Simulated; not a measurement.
# 74SiO₂–21Na₂O–5TiO₂ (mol %) glass: distribution of bond angles

A 74SiO₂–21Na₂O–5TiO₂ (mol %) glass at 2.37 g/cm³. 117 atoms were melted at 4000 K with the pair potential of Pedone and co-workers (2006) and cooled to 300 K at 8 K/ps. After that cell and atoms were relaxed with revPBE, which took the density from 2.44 to 2.37 g/cm³.

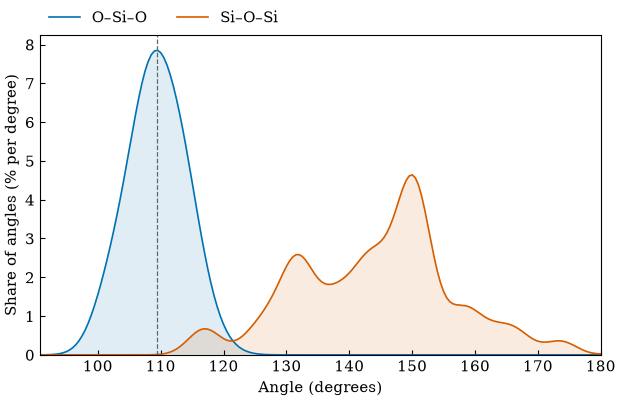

The O–Si–O angles average 109.4° with a standard deviation of 4.3°; every Si atom has four neighbours, and a regular tetrahedron has 109.5° (dashed). The Si–O–Si angles average 144.2° with a standard deviation of 12.4°. The order is thus within the units; the joints between them vary far more. The curves are smoothed by 2.5°.

Values given without a source come from calculations.

Cost of the run (cell relaxation, revPBE, Na16Ti2Si29O70, 117 atoms, k-mesh 1×1×1, cutoff 420 eV): 4.4 min of wall time on 4 threads of Intel Xeon 6975P-C (Granite Rapids), shared host.
